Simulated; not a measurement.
# TaSb2: one candidate structure, part 2 of 3

Where does TaSb2 go from the start given, 3R molybdenite type (R3m, No. 160)?

DFT PBE, scalar-relativistic, plane waves, PAW. Earlier steps stand in the parts before.

## Step 3: Coarse relaxation

The input, input.yaml:

```yaml
crystal:
  lattice:
    - [1.7021873339, 0.9827583154, 6.5906117077]
    - [-1.7021873339, 0.9827583154, 6.5906117077]
    - [0.0, -1.9655166308, 6.5906117077]
  atoms:
    - { symbol: Ta, position: [0.0, 0.0, 0.0] }
    - { symbol: Sb, position: [0.7484, 0.7484, 0.7484] }
    - { symbol: Sb, position: [0.5849, 0.5849, 0.5849] }
basis:
  ecutwfc: 420
kpoints:
  mp_grid: { grid: [6, 6, 6] }
hamiltonian:
  xc: pbe
scf:
  occupations: { method: gaussian, width: 0.1 }
  lower_state_search: "off"
output:
  forces: true
  stress: true
  eigenvalues: true
relax:
  adjacent_minimum: "off"
  f_tol: 0.04
  max_steps: 70
  cell: { stress_tol: 0.4 }
```

On the command line:

```sh
$ dft run input.yaml --threads 1 --pin off --max-ram 2560MiB --backend cpu --events-out ev --progress --plain --runs-dir out
```

The log of the run:

```text
Warning: RAYON_NUM_THREADS=1 ignored (pool sized by the plan → 1); use --threads N
basis.fft_grid_basis auto: the FFT boxes are laid along the combinations [[1, 0, -1], [0, 1, -1], [0, 0, 1]] of the cell's own vectors, 3.404, 3.404 and 6.877 Å long. The dense box has 24×24×48 points. Along the cell's own vectors, as sized, it would have 48×48×48, 4.00 times as many. Of the 6 symmetry operations that the crystal satisfies within crystal.symmetry.tolerance (time reversal apart; of a slab, those that keep its plane) the dense box along the cell's own vectors carries 6, and the one as laid loses 4 of those. basis.fft_grid_basis: typed keeps the cell's own vectors: state it where this run's energies or levels are differenced outside the engine with another run's, or held beside a run that keeps those vectors.
Engine: dft, aarch64-unknown-linux-gnu
Pseudopotentials: kind: paw
Pseudopotential: Ta, paw, valence charge 13, recommended cutoff 420 eV (normal), Ta.paw
Pseudopotential: Sb, paw, valence charge 15, recommended cutoff 420 eV (normal), Sb.paw
Functional definition: PBE
  parameter kappa = 0.804
  parameter beta = 0.06672455060314922
  exchange = pbe_x(kappa = kappa, mu = beta*pi^2/3)
  correlation = pbe_c(beta = beta)
Crystal: 3 atoms, lattice volume = 66.150 Å³
Basis set: ecut = 420 eV, 1295 PW (Γ), FFT grids on a1−a3, a2−a3, a3, exchange–correlation on 48×48×96 points (8 copies of the dense FFT grid, shifted against one another)
Bands: 26, of which v1, the nominal top of the filled ones, is band 22 counted from 1 (21 counted from 0)
Symmetry: 6 space group operations
Space group: R3m (ITA 160), of the structure as read, at distance tolerance 4.0e-5 Å
k-points: 32 of 216 (time reversal used)
Non-local potential: Ta, projectors of the file, l = 0: 3, l = 1: 2, l = 2: 2, l = 3: 1
Non-local potential: Sb, projectors of the file, l = 0: 2, l = 1: 2, l = 2: 2, l = 3: 2
PAW form: soft (Blöchl's): semilocal exchange-correlation on the pseudo side does not see the compensation charge
PAW one-centre angular grid: Ta, 590 points (default); XC on 64 Gauss nodes
PAW one-centre angular grid: Sb, 590 points (default); XC on 64 Gauss nodes
Initial density: superposition of atomic densities (neutral atoms: chi_scale 0, normalization atom), corrected by the library's trained network
Initial wavefunctions: pseudopotential atomic-orbital guess
Functional: x = pbe(κ = 0.804, μ = 0.2195149727645171), c = pbe(β = 0.06672455060314922)
SCF iter   1: F=—  HF=-22897.978371 eV  |F-HF|=—  |Δ(HF+E_count)|=         —  Δρ=7.68e-3  dr2=6.89e-2  ethr=1.77e-3  ⟨swp⟩=5.9  Hψ=4079  notcnv=0
preconditioner: auto → Kerker (q_TF=auto, 2.539 Å⁻¹)  [metal: Δε(μ)=0.003 eV  Ē_g=7.435 eV  σ=0.100 eV  W_gap=0.02  n_scr=22 (ndim 8)  ℏωp=17.7 eV  f_vac=0.009  D(μ)=5.13/eV (n_scr^D=48)]
SCF iter   2: F=—  HF=-22897.969706 eV  |F-HF|=—  |Δ(HF+E_count)|=   8.66e-3  Δρ=3.50e-3  dr2=9.92e-3  ethr=1.60e-4  ⟨swp⟩=1.0  Hψ=1088  notcnv=0
SCF iter   3: F=—  HF=-22897.968796 eV  |F-HF|=—  |Δ(HF+E_count)|=   9.09e-4  Δρ=1.05e-3  dr2=9.10e-4  ethr=2.31e-5  ⟨swp⟩=2.0  Hψ=922  notcnv=0
SCF iter   4: F=—  HF=-22897.968843 eV  |F-HF|=—  |Δ(HF+E_count)|=   4.63e-5  Δρ=2.54e-4  dr2=7.00e-5  ethr=2.12e-6  ⟨swp⟩=2.0  Hψ=1035  notcnv=0
SCF iter   5: F=—  HF=-22897.968849 eV  |F-HF|=—  |Δ(HF+E_count)|=   6.05e-6  Δρ=6.76e-5  dr2=4.76e-6  ethr=1.63e-7  ⟨swp⟩=2.0  Hψ=1014  notcnv=0
SCF iter   6: F=—  HF=-22897.968850 eV  |F-HF|=—  |Δ(HF+E_count)|=   1.02e-6  Δρ=2.14e-5  dr2=5.36e-7  ethr=1.11e-8  ⟨swp⟩=2.7  Hψ=1366  notcnv=0
SCF iter   7: F=-22897.968850 eV  HF=-22897.968850 eV  |F-HF|=9.52e-9  |Δ(HF+E_count)|=   1.35e-8  Δρ=7.26e-6  dr2=5.00e-8  ethr=2.33e-10  ⟨swp⟩=6.0  Hψ=3555  notcnv=0
SCF 1 converged in 7 iterations: F = -22897.968850 eV  dr2 = 5.00e-8
relax step   1: F+E_penalty+E_count = -22897.96884982 eV  Δ(F+E_penalty+E_count) = +0.000e0 eV  max|allowed force component| = 6.473e0 eV/Å  Δτ_max = 0.0000 Å  P = +37.216 GPa  Ω = 66.150 Å³  (7 SCF iters, dr2 threshold 1.00e-7 eV, accepted)
Crystal: 3 atoms, lattice volume = 71.717 Å³
Basis set: ecut = 420 eV, 1409 PW (Γ), FFT grids on a1−a3, a2−a3, a3, exchange–correlation on 48×48×96 points (8 copies of the dense FFT grid, shifted against one another)
Initial density: handed on by an earlier stage of this run
Initial wavefunctions: those handed on with the density
SCF iter   1: F=—  HF=-22900.519154 eV  |F-HF|=—  |Δ(HF+E_count)|=         —  Δρ=2.74e-2  dr2=2.19e0  ethr=3.10e-3  ⟨swp⟩=6.6  Hψ=3996  notcnv=0
preconditioner: auto → Kerker (q_TF=auto, 2.505 Å⁻¹)  [metal: Δε(μ)=0.025 eV  Ē_g=6.926 eV  σ=0.100 eV  W_gap=0.14  n_scr=22 (ndim 8)  ℏωp=17.0 eV  f_vac=0.001  D(μ)=4.21/eV (n_scr^D=42)]
SCF iter   2: F=—  HF=-22900.273935 eV  |F-HF|=—  |Δ(HF+E_count)|=   2.45e-1  Δρ=9.88e-3  dr2=2.51e-1  ethr=3.10e-3  ⟨swp⟩=2.1  Hψ=1221  notcnv=0  defer=4
SCF iter   3: F=—  HF=-22900.245865 eV  |F-HF|=—  |Δ(HF+E_count)|=   2.81e-2  Δρ=2.81e-3  dr2=1.20e-2  ethr=5.85e-4  ⟨swp⟩=2.0  Hψ=1028  notcnv=0  defer=4
SCF iter   4: F=—  HF=-22900.244491 eV  |F-HF|=—  |Δ(HF+E_count)|=   1.37e-3  Δρ=7.92e-4  dr2=2.16e-3  ethr=2.78e-5  ⟨swp⟩=2.1  Hψ=1049  notcnv=0  defer=4
SCF iter   5: F=—  HF=-22900.244206 eV  |F-HF|=—  |Δ(HF+E_count)|=   2.85e-4  Δρ=3.28e-4  dr2=1.67e-4  ethr=5.03e-6  ⟨swp⟩=2.0  Hψ=943  notcnv=0  defer=4
SCF iter   6: F=—  HF=-22900.244213 eV  |F-HF|=—  |Δ(HF+E_count)|=   7.14e-6  Δρ=1.09e-4  dr2=1.16e-5  ethr=3.88e-7  ⟨swp⟩=2.0  Hψ=1064  notcnv=0  defer=4
SCF iter   7: F=—  HF=-22900.244217 eV  |F-HF|=—  |Δ(HF+E_count)|=   3.68e-6  Δρ=2.90e-5  dr2=9.38e-7  ethr=2.71e-8  ⟨swp⟩=2.1  Hψ=1049  notcnv=0  defer=4
SCF iter   8: F=-22900.244217 eV  HF=-22900.244217 eV  |F-HF|=2.60e-8  |Δ(HF+E_count)|=   2.49e-7  Δρ=1.04e-5  dr2=1.02e-7  ethr=6.98e-10  ⟨swp⟩=7.0  Hψ=3416  notcnv=0
SCF 2 converged in 8 iterations: F = -22900.244217 eV  dr2 = 1.02e-7
relax step   2: F+E_penalty+E_count = -22900.24421698 eV  Δ(F+E_penalty+E_count) = -2.275e0 eV  max|allowed force component| = 1.859e0 eV/Å  Δτ_max = 0.1950 Å  P = +7.573 GPa  Ω = 71.717 Å³  energy of the carried Pulay correction = -2.065e-3 eV  (8 SCF iters, dr2 threshold 3.00e-7 eV, accepted)
Crystal: 3 atoms, lattice volume = 68.002 Å³
Basis set: ecut = 420 eV, 1361 PW (Γ), FFT grids on a1−a3, a2−a3, a3, exchange–correlation on 48×48×96 points (8 copies of the dense FFT grid, shifted against one another)
iter 1 solved again at ethr=2.85e-4 eV; its pass at ethr=3.10e-3 eV (dr2=1.22e-1 eV) is discarded
SCF iter   1: F=—  HF=-22900.688740 eV  |F-HF|=—  |Δ(HF+E_count)|=         —  Δρ=9.60e-3  dr2=1.25e-1  ethr=2.85e-4  ⟨swp⟩=1.0  Hψ=5247  notcnv=0
preconditioner: auto → Resta (q_TF=auto, 2.528 Å⁻¹)  ε∞=7.6  [insulator: Δε(μ)=0.243 eV  Ē_g=6.764 eV  σ=0.100 eV  W_gap=0.78  n_scr=22 (ndim 8)  ℏωp=17.4 eV  f_vac=0.000  D(μ)=1.26/eV (n_scr^D=4)  ε∞_Penn≈7.6]
SCF iter   2: F=—  HF=-22900.674248 eV  |F-HF|=—  |Δ(HF+E_count)|=   1.45e-2  Δρ=5.87e-3  dr2=2.28e-2  ethr=2.85e-4  ⟨swp⟩=1.9  Hψ=878  notcnv=0
SCF iter   3: F=—  HF=-22900.670762 eV  |F-HF|=—  |Δ(HF+E_count)|=   3.49e-3  Δρ=1.79e-3  dr2=7.29e-3  ethr=5.30e-5  ⟨swp⟩=2.0  Hψ=995  notcnv=0
SCF iter   4: F=—  HF=-22900.670019 eV  |F-HF|=—  |Δ(HF+E_count)|=   7.43e-4  Δρ=4.26e-4  dr2=1.80e-4  ethr=1.70e-5  ⟨swp⟩=2.0  Hψ=940  notcnv=0
SCF iter   5: F=—  HF=-22900.670022 eV  |F-HF|=—  |Δ(HF+E_count)|=   3.48e-6  Δρ=1.08e-4  dr2=1.25e-5  ethr=4.18e-7  ⟨swp⟩=2.0  Hψ=996  notcnv=0
SCF iter   6: F=—  HF=-22900.670022 eV  |F-HF|=—  |Δ(HF+E_count)|=   1.81e-7  Δρ=2.80e-5  dr2=1.03e-6  ethr=2.90e-8  ⟨swp⟩=2.2  Hψ=1047  notcnv=0
SCF iter   7: F=-22900.670022 eV  HF=-22900.670022 eV  |F-HF|=4.34e-8  |Δ(HF+E_count)|=   6.72e-8  Δρ=8.03e-6  dr2=8.54e-8  ethr=6.98e-10  ⟨swp⟩=6.2  Hψ=3314  notcnv=0
SCF 3 converged in 7 iterations: F = -22900.670022 eV  dr2 = 8.54e-8
relax step   3: F+E_penalty+E_count = -22900.67002225 eV  Δ(F+E_penalty+E_count) = -4.258e-1 eV  max|allowed force component| = 2.333e-1 eV/Å  Δτ_max = 0.1679 Å  P = +3.774 GPa  Ω = 68.002 Å³  energy of the carried Pulay correction = -7.061e-4 eV  (7 SCF iters, dr2 threshold 3.00e-7 eV, accepted)
[... from here on, the SCF cycles and remarks between the steps are left out ...]
relax step   4: F+E_penalty+E_count = -22900.73613315 eV  Δ(F+E_penalty+E_count) = -6.611e-2 eV  max|allowed force component| = 3.083e-1 eV/Å  Δτ_max = 0.0589 Å  P = -1.479 GPa  Ω = 72.991 Å³  energy of the carried Pulay correction = -2.515e-3 eV  (7 SCF iters, dr2 threshold 3.00e-7 eV, accepted)
relax step   5: F+E_penalty+E_count = -22900.76624732 eV  Δ(F+E_penalty+E_count) = -3.011e-2 eV  max|allowed force component| = 1.464e-1 eV/Å  Δτ_max = 0.0288 Å  P = -0.272 GPa  Ω = 72.788 Å³  energy of the carried Pulay correction = -2.444e-3 eV  (7 SCF iters, dr2 threshold 3.00e-7 eV, accepted)
relax step   6: F+E_penalty+E_count = -22900.80829463 eV  Δ(F+E_penalty+E_count) = -4.205e-2 eV  max|allowed force component| = 8.004e-2 eV/Å  Δτ_max = 0.0538 Å  P = +0.827 GPa  Ω = 73.278 Å³  energy of the carried Pulay correction = -2.615e-3 eV  (7 SCF iters, dr2 threshold 3.00e-7 eV, accepted)
relax step   7: F+E_penalty+E_count = -22900.80962135 eV  Δ(F+E_penalty+E_count) = -1.327e-3 eV  max|allowed force component| = 4.677e-2 eV/Å  Δτ_max = 0.0100 Å  P = +0.398 GPa  Ω = 73.812 Å³  energy of the carried Pulay correction = -2.800e-3 eV  (6 SCF iters, dr2 threshold 3.00e-7 eV, accepted)
relax step   8: F+E_penalty+E_count = -22900.80866092 eV  Δ(F+E_penalty+E_count) = +9.604e-4 eV  max|allowed force component| = 4.911e-2 eV/Å  Δτ_max = 0.0062 Å  P = -0.221 GPa  Ω = 74.537 Å³  energy of the carried Pulay correction = -3.049e-3 eV  (6 SCF iters, dr2 threshold 3.00e-7 eV, rejected (line search))
relax step   9: F+E_penalty+E_count = -22900.81007417 eV  Δ(F+E_penalty+E_count) = -4.528e-4 eV  max|allowed force component| = 6.191e-4 eV/Å  Δτ_max = 0.0049 Å  P = -0.007 GPa  Ω = 73.977 Å³  energy of the carried Pulay correction = -2.857e-3 eV  (8 SCF iters, accepted)
relax step  10: F+E_penalty+E_count = -22900.83793840 eV  Δ(F+E_penalty+E_count) = -2.786e-2 eV  max|allowed force component| = 4.988e-3 eV/Å  Δτ_max = 0.0000 Å  P = +0.593 GPa  Ω = 73.977 Å³  stress off target by 1.69e0 GPa  SCF on the basis re-selected at this cell (its energy is not comparable with the rows above)  (5 SCF iters)
relax step  11: F+E_penalty+E_count = -22900.85003299 eV  Δ(F+E_penalty+E_count) = -1.209e-2 eV  max|allowed force component| = 1.242e-2 eV/Å  Δτ_max = 0.0240 Å  P = +0.311 GPa  Ω = 75.027 Å³  energy of the carried Pulay correction = -2.668e-4 eV  (7 SCF iters, dr2 threshold 3.00e-7 eV, accepted)
relax step  12: F+E_penalty+E_count = -22900.85658187 eV  Δ(F+E_penalty+E_count) = -6.549e-3 eV  max|allowed force component| = 1.928e-2 eV/Å  Δτ_max = 0.0404 Å  P = +0.125 GPa  Ω = 76.733 Å³  energy of the carried Pulay correction = -7.461e-4 eV  (7 SCF iters, dr2 threshold 3.00e-7 eV, accepted)
iter 1 solved again at ethr=1.87e-8 eV; its pass at ethr=3.10e-3 eV (dr2=8.02e-6 eV) is discarded
SCF iter   1: F=—  HF=-22900.857083 eV  |F-HF|=—  |Δ(HF+E_count)|=         —  Δρ=1.85e-4  dr2=9.32e-7  ethr=1.87e-8  ⟨swp⟩=3.9  Hψ=6665  notcnv=0
preconditioner: auto → LDOS  [metal: Δε(μ)=0.009 eV  Ē_g=6.602 eV  σ=0.100 eV  W_gap=0.05  n_scr=24 (ndim 8)  ℏωp=16.4 eV  f_vac=0.018  D(μ)=4.40/eV (n_scr^D=44)  β→1.0]
SCF iter   2: F=—  HF=-22900.857357 eV  |F-HF|=—  |Δ(HF+E_count)|=   2.74e-4  Δρ=8.35e-6  dr2=6.80e-8  ethr=2.17e-9  ⟨swp⟩=2.0  Hψ=1457  notcnv=0
SCF iter   3: F=—  HF=-22900.857357 eV  |F-HF|=—  |Δ(HF+E_count)|=   2.87e-9  Δρ=4.44e-6  dr2=2.14e-8  ethr=1.58e-10  ⟨swp⟩=2.0  Hψ=1455  notcnv=0
SCF iter   4: F=—  HF=-22900.857357 eV  |F-HF|=—  |Δ(HF+E_count)|=   5.52e-9  Δρ=9.39e-7  dr2=1.99e-9  ethr=4.99e-11  ⟨swp⟩=2.0  Hψ=1389  notcnv=0
SCF iter   5: F=-22900.857357 eV  HF=-22900.857357 eV  |F-HF|=2.76e-10  |Δ(HF+E_count)|=  3.49e-10  Δρ=5.68e-7  dr2=5.06e-10  ethr=4.47e-12  ⟨swp⟩=4.3  Hψ=2709  notcnv=0
SCF 13 converged in 5 iterations: F = -22900.857357 eV  dr2 = 5.06e-10
relax step  13: F+E_penalty+E_count = -22900.85735667 eV  Δ(F+E_penalty+E_count) = -7.748e-4 eV  max|allowed force component| = 1.909e-2 eV/Å  Δτ_max = 0.0000 Å  P = +0.119 GPa  Ω = 76.733 Å³  stress off target by 3.82e-1 GPa  SCF on the basis re-selected at this cell (its energy is not comparable with the rows above)  (5 SCF iters)
basis re-selected at this cell: Δ(F+E_penalty+E_count) = -7.748e-4 eV, ΔP = -0.006 GPa vs the last step (what re-selecting the basis moved, of the pressure what is left beyond the Pulay correction that the steps carried, after the strain that the cell walked since its last selection, with what the two solves' SCF thresholds leave and, on support functions, any second-order correction that the steps lacked; it is no measure of the basis error at this ecutwfc). This SCF's stress stands 3.82e-1 GPa from its target on what of the cell is left free (relax.cell.stress_tol is 4.00e-1 GPa) and its largest allowed force component is 1.91e-2 eV/Å (relax.f_tol is 4.00e-2 eV/Å): within both
SCF converged after 5 iterations
Free energy (F): -22900.857357 eV
Harris-Foulkes:  -22900.857357 eV  (|F-HF|=2.76e-10)
Internal energy: -22900.835342 eV  (E = F + TS)
E sigma→0 (E₀):  -22900.846349 eV
Entropy (-TS):   -0.022015 eV (-7.338 meV/atom)
Fermi energy:    12.338387 eV
--- Per-component energies (eV) ---
  E_band       = -458.827839
  E_kinetic    = 780.178576
  E_local      = -4207.526868  (includes V_loc(G=0)·N_el)
  E_nonlocal   = 738.986514
  E_hartree    = 1864.347349
  E_xc         = -495.504159
  E_vxc        = -396.789435  (∫ρ·V_xc dr)
  E_paw        = -17547.556531  (= ΣΔE_a)
  E_vpaw       = -1102.371115  (= ΣTr[D̂ρ^β])
  E_aug_tail   = 0.000150  (compensation charges beyond the density's cutoff)
  E_ewald      = -4033.760373
  E_smearing   = -0.022015  (= −TS)
  E_closure    = -0.000000  (closes the sum)
  Σ components = -22900.857357   (vs F -22900.857357, Δ=0.00e0)
--- Forces (eV/Å), atoms counted from 1 ---
  atom   1  Ta    -0.00000000    -0.00000000     0.00011282
  atom   2  Sb    -0.00000000    -0.00000000     0.01896474
  atom   3  Sb    -0.00000000    -0.00000000    -0.01910320
  max |Σ_I F_I| component: 2.56e-5 eV/Å
--- Stress (GPa, compression-positive) ---
       -0.011747      -0.000000       0.000000
       -0.000000      -0.011747      -0.000000
        0.000000      -0.000000       0.381922
  P = ⅓ Tr σ = 0.1195 GPa (1.195 kbar)
--- Band table (eV; the first three rows and the last of 32) ---
  k-point 0: bands = ["-55.8172", "-22.3342", "-22.1675", "-22.1675", "-16.7003", "-16.7003", "-16.6858", "-16.6858", "-16.5557", "-16.5396", "-16.5368", "-16.5368", "-16.5216", "-16.5216", "0.0341", "0.9700", "6.0759", "10.3686", "10.4791", "12.2538", "12.2538", "13.7588", "13.7588", "16.5933", "18.0111", "18.0111"]
  k-point 1: bands = ["-55.8130", "-22.3227", "-22.2484", "-22.1870", "-16.7029", "-16.6885", "-16.6763", "-16.6619", "-16.5469", "-16.5406", "-16.5394", "-16.5317", "-16.5246", "-16.5239", "0.5841", "1.4126", "6.7413", "10.2750", "10.8796", "11.3248", "12.8270", "13.0006", "13.2159", "15.0546", "16.1367", "17.0097"]
  k-point 2: bands = ["-55.8047", "-22.4069", "-22.2996", "-22.2256", "-16.7115", "-16.6970", "-16.6282", "-16.6138", "-16.5673", "-16.5507", "-16.5444", "-16.5285", "-16.5076", "-16.4925", "2.1456", "2.6729", "8.1820", "9.0460", "9.1580", "10.9176", "11.1559", "12.3291", "13.6640", "14.0739", "15.7022", "15.8807"]
  k-point 31: bands = ["-55.8172", "-22.3342", "-22.1675", "-22.1675", "-16.7003", "-16.7003", "-16.6858", "-16.6858", "-16.5552", "-16.5400", "-16.5368", "-16.5368", "-16.5216", "-16.5216", "0.2128", "0.6975", "6.7839", "8.6285", "11.3969", "12.2521", "12.2521", "13.7629", "13.7629", "18.0845", "18.0845", "18.1237"]
--- Relaxed structure (11 steps of the walk, 10 accepted, 2 SCFs on fresh bases) ---
  F+E_penalty+E_count = -22900.85735667 eV   max|allowed force component| = 1.909e-2 eV/Å   (the final SCF, on the basis selected at the relaxed cell)
  cell:  # Å, volume = 76.7327 Å³
    - [1.6352595711170435, 0.944117553579337, 8.283550015988286]
    - [-1.6352595711170435, 0.944117553579337, 8.283550015988286]
    - [-4.1841392330929316e-33, -1.888235107158674, 8.283550015988286]
  atoms:
    - { symbol: Ta, position: [4.125830750278318e-5, 4.125830750278318e-5, 4.1258307502783176e-5] }
    - { symbol: Sb, position: [0.7560927309794014, 0.7560927309794014, 0.7560927309794014] }
    - { symbol: Sb, position: [0.5771660107130956, 0.5771660107130956, 0.5771660107130956] }
```

Run time: 72 s. Hardware: 1 thread of Arm Neoverse V1, shared host; peak memory 0.36 GiB.

The steps of the relaxation:

| step | energy from step 1 (eV/cell) | largest force component (eV/Å) | pressure (GPa) | volume (Å³) |
| --- | --- | --- | --- | --- |
| 1 | 0.0000 | 6.4734 | 37.22 | 66.15 |
| 2 | -2.2754 | 1.8587 | 7.57 | 71.72 |
| 3 | -2.7012 | 0.2333 | 3.77 | 68.00 |
| 4 | -2.7673 | 0.3083 | -1.48 | 72.99 |
| 5 | -2.7974 | 0.1464 | -0.27 | 72.79 |
| 6 | -2.8394 | 0.0800 | 0.83 | 73.28 |
| 7 | -2.8408 | 0.0468 | 0.40 | 73.81 |
| 8 | -2.8398 | 0.0491 | -0.22 | 74.54 |
| 9 | -2.8412 | 0.0006 | -0.01 | 73.98 |
| 10 | -2.8691 | 0.0050 | 0.59 | 73.98 |
| 11 | -2.8812 | 0.0124 | 0.31 | 75.03 |
| 12 | -2.8877 | 0.0193 | 0.13 | 76.73 |
| 13 | -2.8885 | 0.0191 | 0.12 | 76.73 |

Step 1 is the start. Steps 10, 13 each repeat the geometry before them on a plane-wave basis chosen anew, so the energy can jump there without any move. Step 8 was tried and not accepted.

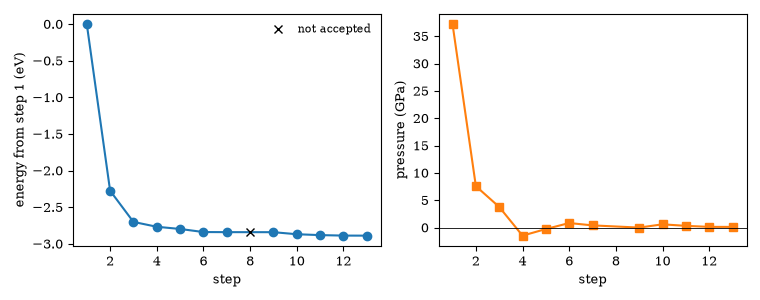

Energy and pressure along the relaxation.

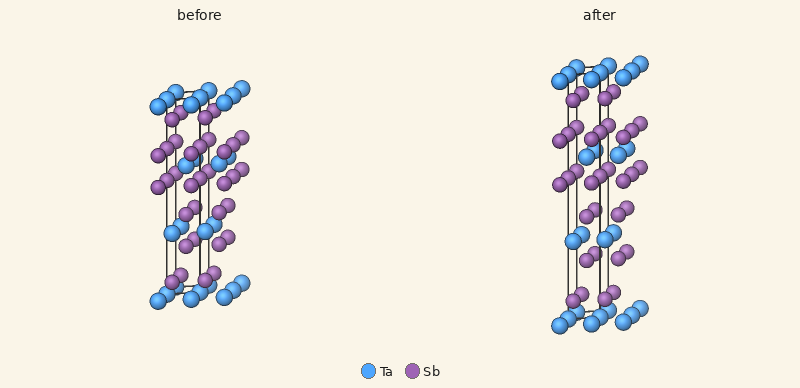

Before and after, at one scale.

Lengths and angles in the start's conventional setting:

|  | before | after | change |
| --- | --- | --- | --- |
| a (Å) | 3.404 | 3.271 | -3.9 % |
| b (Å) | 3.404 | 3.271 | -3.9 % |
| c (Å) | 19.772 | 24.851 | +25.7 % |
| volume (Å³/atom) | 22.05 | 25.58 | +16.0 % |
| shortest distance (Å) | 2.545 | 2.915 | +14.6 % |
| space group (0.01 Å) | R3m | R3m | same |

The run keeps the 6 symmetry operations of the start, so it could not have lowered the symmetry.

[end of part 2 of 3]
